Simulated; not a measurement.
CH$_{7}$BrSi: several calculations on one system

## 1. Relaxation

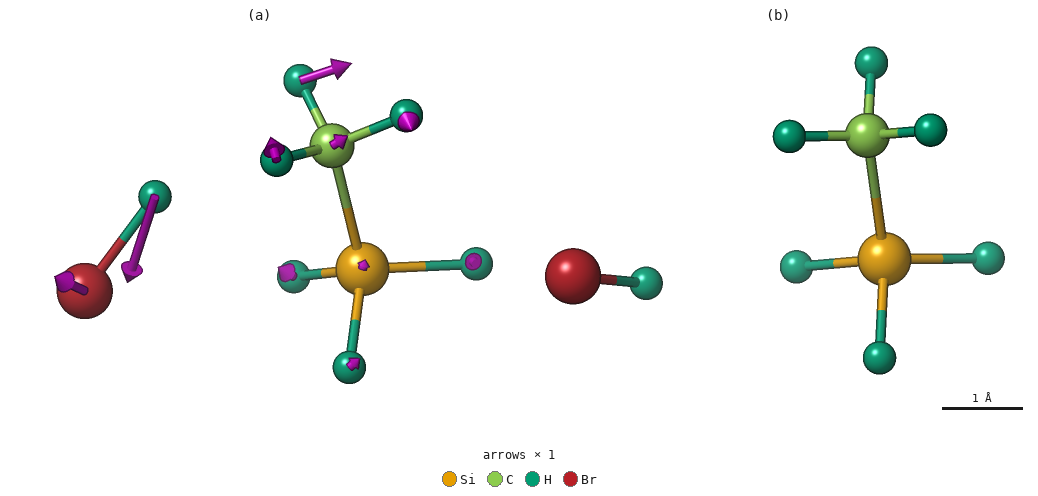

The structure of CH7BrSi before (left) and after (right) a relaxation, at one scale. The purple arrows give the displacements, at their true length.

A ball-and-stick model, seen at a tilt.

The run was meant to prepare an end point of a later path (reaction) calculation, from a guessed geometry; whether the relaxed structure still is that end point isn't judged here.

These are results of an electronic-structure code, RKS PBE0-D4/def2-SVP, not measurements.

Input
```yaml
crystal:
  periodic: [false, false, false]
  atoms:
    - { symbol: Si, position_ang: [0.154031, -0.042529, 0.164591] }
    - { symbol: C, position_ang: [0.19266, -0.06515, 2.043895] }
    - { symbol: H, position_ang: [-0.651231, -0.609934, 2.495016] }
    - { symbol: H, position_ang: [1.101809, -0.587599, 2.38383] }
    - { symbol: H, position_ang: [0.231736, 0.949483, 2.470436] }
    - { symbol: H, position_ang: [1.56104, -0.106928, -0.346149] }
    - { symbol: H, position_ang: [-0.454621, 1.212251, -0.362418] }
    - { symbol: H, position_ang: [-0.586898, -1.224869, -0.365084] }
    - { symbol: Br, position_ang: [-3.208934, 0.582513, 0.984912] }
    - { symbol: H, position_ang: [-2.026492, 0.573862, 1.904371] }
basis:
  gaussian: { orbitals: def2-SVP }
hamiltonian:
  xc: pbe0
  dispersion: d4
relax:
  f_tol: 0.03
  max_steps: 50
```

Run as
```bash
dft run input.yaml --threads 2 --pin off --max-ram 3072MiB --backend cpu --events-out ev --progress --plain --runs-dir out
```

What changed between the two?

Answer. After 29 accepted moves (33 points after the start) the energy has fallen by 22.2 kJ/mol. The largest force component goes from 1.4 to 0.0071 eV/Å. The line search rejected the trial steps at points 7, 10, 16, 23 of the run, counted from 0. The forces were under the threshold at step 11 (counted from 0), but the run went on from there. The atom that moves furthest after the best rigid fit is H10 (1.43 Å). Largest moves by element: H 1.43 Å, Br 0.66 Å, C 0.25 Å, Si 0.14 Å. Near-neighbour distances that change, for instance: Si1–Br9 3.518 → 4.016 Å, Br9–H10 1.498 → 1.426 Å, Si1–H7 1.491 → 1.503 Å, Si1–C2 1.880 → 1.876 Å. Among the angles between lasting bonds that change: Si1–C2–H3 113.6° → 110.4°, C2–Si1–H6 108.7° → 111.7°, H3–C2–H4 105.7° → 108.2°. Among other motions, groups turn about Si1–C2 by about 35°.

## 2. Relaxation

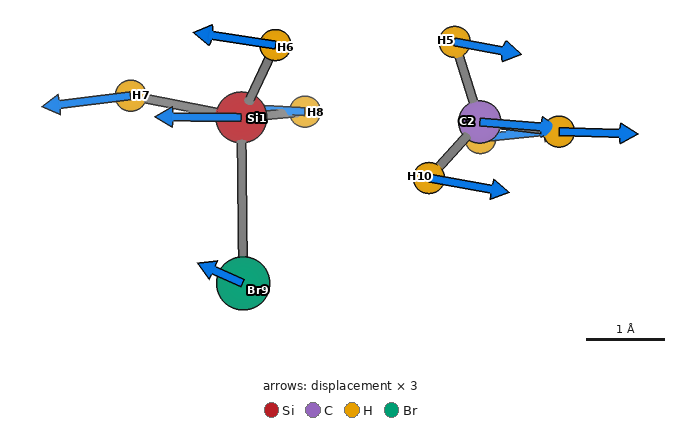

This is a relaxation of CH7BrSi. The starting structure is drawn; blue arrows show the displacements, 3 times their true length. The two geometries are superimposed by the best rigid fit.

Style: ball-and-stick. Shown at a tilt.

The run was meant to prepare an end point of a later path (reaction) calculation, from a guessed geometry; whether the relaxed structure still is that end point isn't judged here.

These are results of RKS PBE0-D4/def2-SVP, not measurements. Settings: no spin polarisation; force threshold 0.03 eV/Å; at most 50 steps.

What happened in the run?

An H atom moves most after the best rigid fit: 0.39 Å. By element the largest moves are H 0.39 Å, Si 0.38 Å, C 0.35 Å, Br 0.22 Å. Some distances before and after: Br–Si 2.286 → 2.228 Å, H–Si 1.483 → 1.488 Å. Bond angles that change, for instance: H–Si–H 113.7° → 110.6°, H–Si–Br 105.4° → 108.2°. After 5 accepted moves (6 points after the start) the energy has fallen by 17.6 kJ/mol. Largest force component: 0.75 eV/Å at the start, 0.004 eV/Å at the end. The line search rejected the trial step at point 3 of the run, counted from 0. The run took 19 s on 2 threads of Intel(R) Xeon(R) Platinum 8259CL CPU @ 2.50GHz (Skylake/Cascade Lake) (shared host), peak memory 0.23 GiB.

Limits of the set-up: the start holds two separate molecules, 2.3 Å apart at their closest, whose relative position is a soft coordinate.

## 3. Path

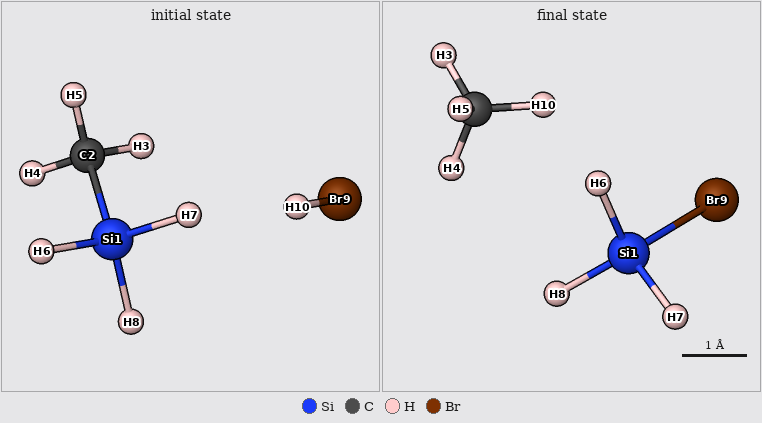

The two relaxed end points of a path for CH$_{7}$BrSi. Style: ball-and-stick. Shown from a free direction.

All numbers below come from RKS PBE0-D4/def2-SVP.

Run with 5 movable images; climbing image; force threshold 0.05 eV/Å; iteration limit 60.

Start:
```xyz
10

Si    0.2001    0.0322    0.2565
C     0.4440   -0.2160    2.0994
H    -0.5263   -0.3570    2.5992
H     1.0636   -1.1049    2.2928
H     0.9430    0.6548    2.5510
H     1.4987    0.2725   -0.4446
H    -0.6710    1.2309    0.0030
H    -0.4719   -1.1474   -0.3684
Br   -3.5678    0.3446    1.6118
H    -2.5993    0.9714    0.7727
```

End:
```xyz
10

Si   -0.6959    0.4496   -0.7183
C     0.1064   -0.3359    2.9318
H     0.2061   -0.3027    4.0248
H     0.1156   -1.3814    2.5958
H     0.9462    0.2041    2.4740
H     0.2301    1.4569   -0.1325
H    -0.7896    0.6321   -2.1930
H    -0.2394   -0.9298   -0.3971
Br   -2.7250    0.7540    0.1510
H    -0.8414    0.1342    2.6369
```

> What barrier does the band find between them, and by what path?

The energy climbs by 1.70 eV to image 2 and then falls by 2.61 eV, so the end point sits at −0.91 eV. Breaking: Br9–H10 (1.43 → 1.95 at the top → 3.18 Å), Si1–C2 (1.88 → 2.16 at the top → 3.82 Å). Forming: C2–H10 (3.53 → 1.24 at the top → 1.10 Å), Si1–Br9 (4.02 → 2.75 at the top → 2.23 Å). The band converged in 22 iterations. The largest component of the band force went from 18 to 0.042 eV/Å. The climbing image converged on the top of the path. Its vibrational analysis gives one imaginary mode (515i cm⁻¹), as a transition state must have.

Energies of the converged images:

```
image  path (Å)  E (eV)
    0      0.00   0.000
    1      1.54   0.137
    2      3.08   1.696
    3      4.51  -0.052
    4      5.95  -0.875
    5      7.38  -0.901
    6      8.82  -0.910
```

The geometry at the top of the path:

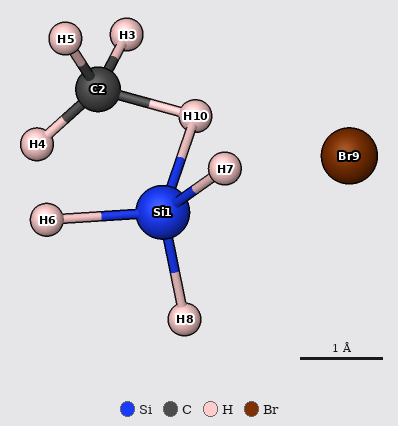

Cost: 4.8 min on 2 threads of Intel(R) Xeon(R) Platinum 8259CL CPU @ 2.50GHz (Skylake/Cascade Lake) (shared host), peak memory 0.25 GiB.
